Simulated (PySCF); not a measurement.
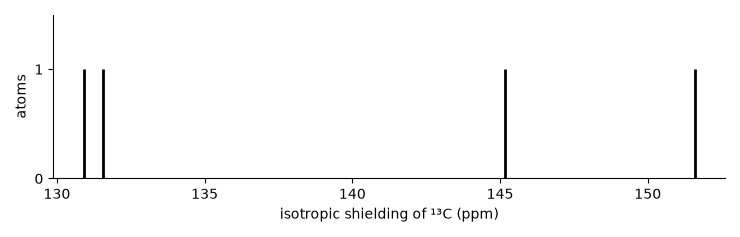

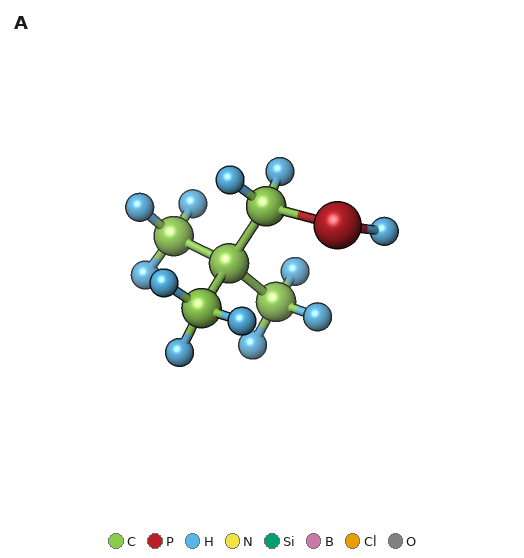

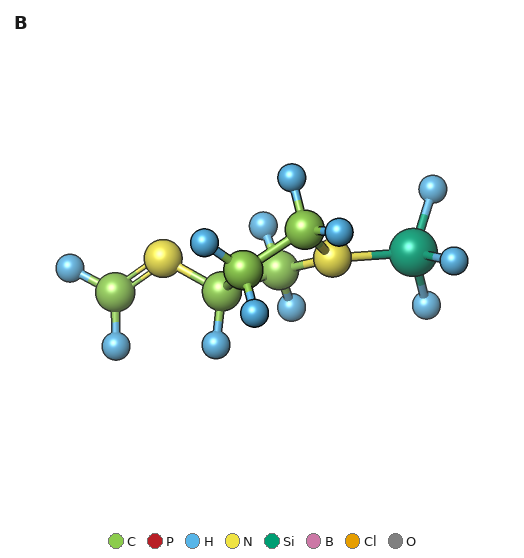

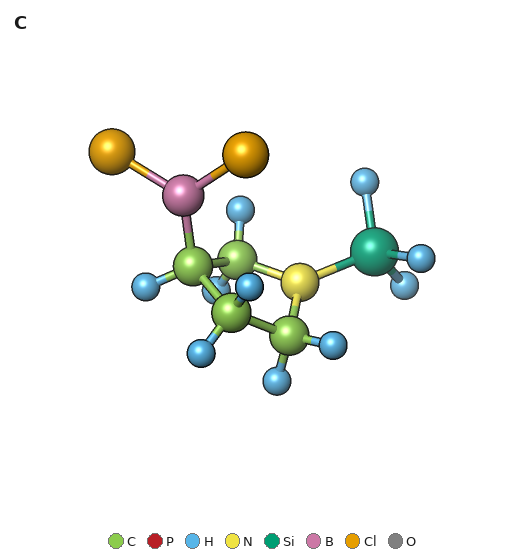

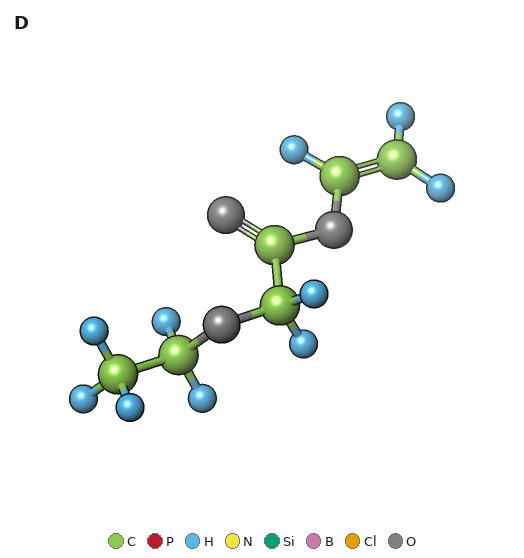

The sticks are computed shieldings of one of the molecules, for one fixed geometry (PBE0-D3(BJ)/def2-SVP) with near-equal lines merged to their mean. Low shielding means a high chemical shift. Method: GIAO PBE0/pcSseg-1 NMR shielding, non-relativistic, IEF-PCM methanol (PySCF 2.14.0).

Match the spectrum to a structure.

C, `[SiH3]N1CC[C@@H](B(Cl)Cl)C1`. Its 4 C atoms give lines at 130.9, 131.6, 145.2, 151.6 ppm.

Run times: 4 timed runs behind this (PBE0/pcSseg-1 NMR shielding; inputs of 18 to 20 atoms) took 16 to 44 s of wall time each, on one thread of various Arm Neoverse and Intel Xeon processors. The hosts were shared, so the times are rough.
